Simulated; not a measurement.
H4OSi

Input

```
crystal:
  periodic: [false, false, false]
  atoms:
    - {symbol: O, position_ang: [1.300431, -0.077596, 0.716587]}
    - {symbol: Si, position_ang: [0.033441, -1.065340, 0.216267]}
    - {symbol: H, position_ang: [1.431065, 0.725840, 0.184343]}
    - {symbol: H, position_ang: [-1.299920, -0.359603, 0.267337]}
    - {symbol: H, position_ang: [0.224149, -1.575971, -1.191357]}
    - {symbol: H, position_ang: [0.020545, -2.222349, 1.167474]}
basis:
  gaussian: {orbitals: def2-TZVPD}
hamiltonian: {xc: pbe0}
output: {forces: true, orbitals: {seedname: orbitals}}
```

Command:

```sh
dft run input.yaml --threads 1 --pin off --max-ram 2610MiB --events-out events.jsonl --progress --plain --runs-dir runs
```

Geometry: PBE-D3(BJ)/def2-SVP.

These are results of an electronic-structure code, isolated molecule in a Gaussian basis; Kohn-Sham density functional theory, functional PBE0, not measurements.

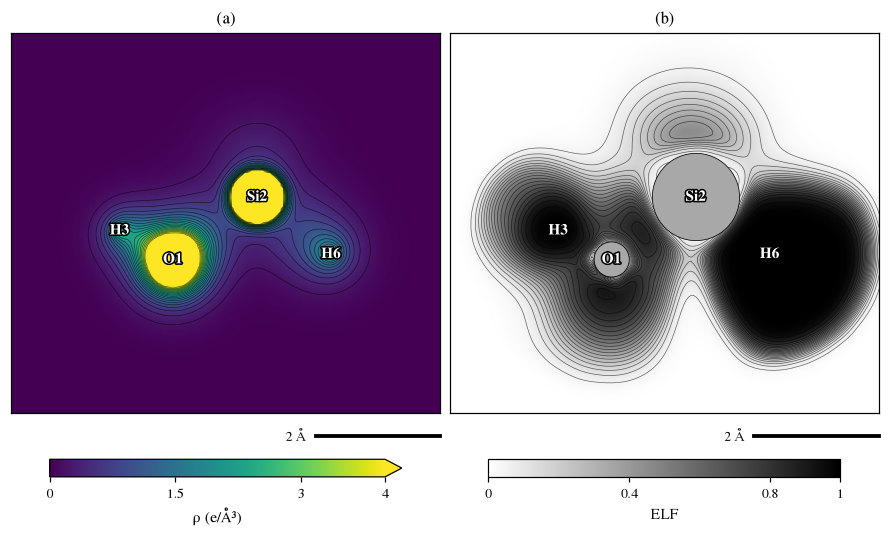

Figure 1. (a) electron density; (b) electron localisation function on the plane of atoms Si2, O1 and H3. Grey discs cover the atomic cores in the ELF map.

Interpret the plot.

- The section cuts through O, Si and H sites.
- Si–O (1.68 Å): ρ is about 1.1 e/Å³ halfway; the ELF peaks at about 0.85 between the atoms; a polar covalent bond.
- O–H (0.97 Å): the density is about 3.6 e/Å³ at the midpoint; the ELF climbs to about 1 towards the hydrogen, as it does in any bond to H (an ordinary covalent bond to hydrogen).
- Si–H (1.50 Å): ρ at the midpoint is about 0.81 e/Å³; the ELF climbs to about 1 towards the hydrogen.
- The ELF also peaks beside O1, away from the bonds: lone-pair regions.

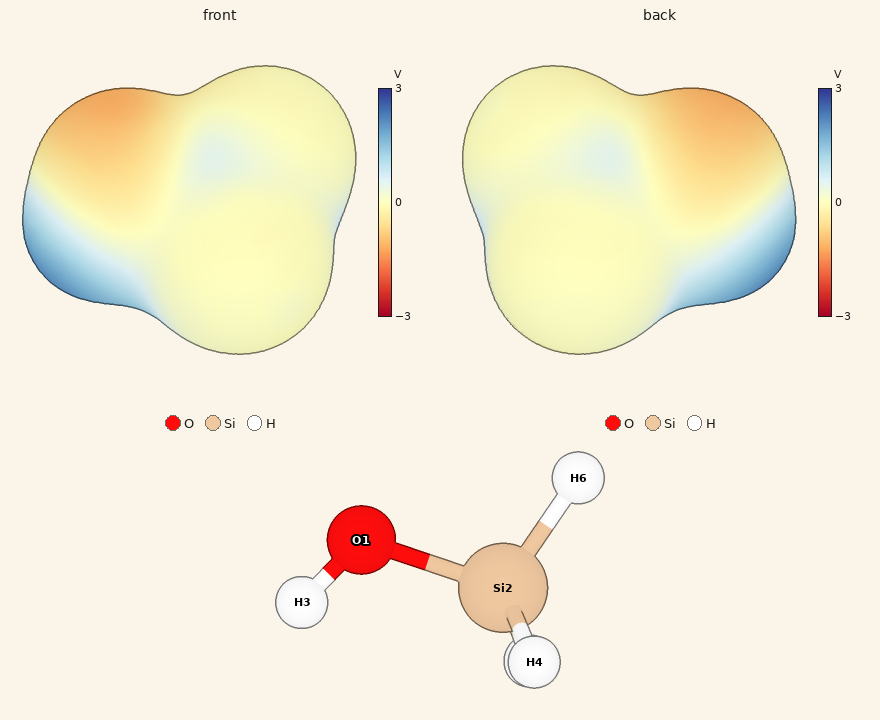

Figure 2. The molecular electrostatic potential painted on the density surface at 0.001 e/bohr³, seen from the front and from behind; red is negative and blue positive. The bare structure is drawn below in the same view.

Where is the surface potential most negative and most positive?

The most negative region (about −1.1 V) lies over O1, the most positive (about +2.1 V) over H3. O1 is a likely acceptor of a hydrogen bond.

How polar is the molecule by this calculation?

Its dipole moment is 1.33 D.

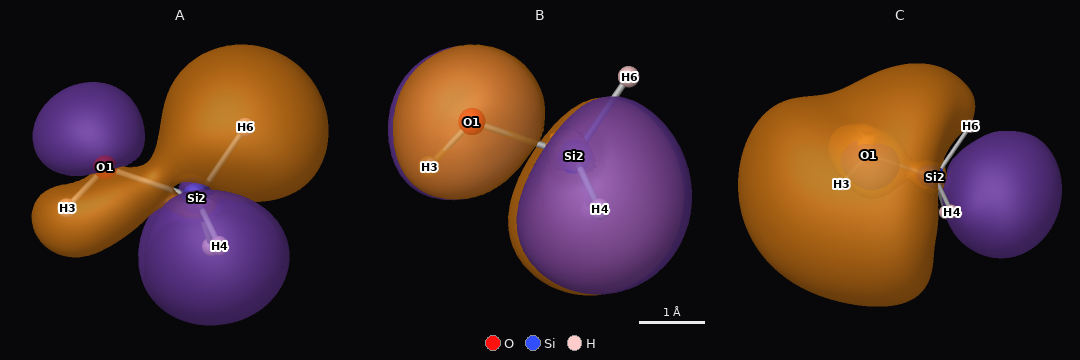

Figure 3. Three frontier orbitals at ±0.05 Å⁻³ᐟ² (orange and purple are the two phases), in no order.

Which picture is the HOMO−1, the HOMO and the LUMO?

A is the HOMO−1 (−9.40 eV). It lies mainly on Si2 (about 35 %), H6 (about 25 %), O1 (about 20 %), H4 (about 10 %) and H5 (about 10 %). B is the HOMO (−8.77 eV). By Hirshfeld shares it lies mainly on O1 (about 40 %), Si2 (about 25 %), H4 (about 15 %) and H5 (about 15 %). C is the LUMO (−0.39 eV). By Hirshfeld shares it lies mainly on Si2 (about 45 %), H3 (about 30 %) and O1 (about 15 %).

What is the HOMO–LUMO gap?

8.38 eV between the orbital energies.

Time and hardware: the run behind this (6 atoms in its input) took 4.8 s of wall time on one thread of Intel Xeon at 2.5 GHz (Skylake/Cascade Lake). The host was shared, and the program was a development build.
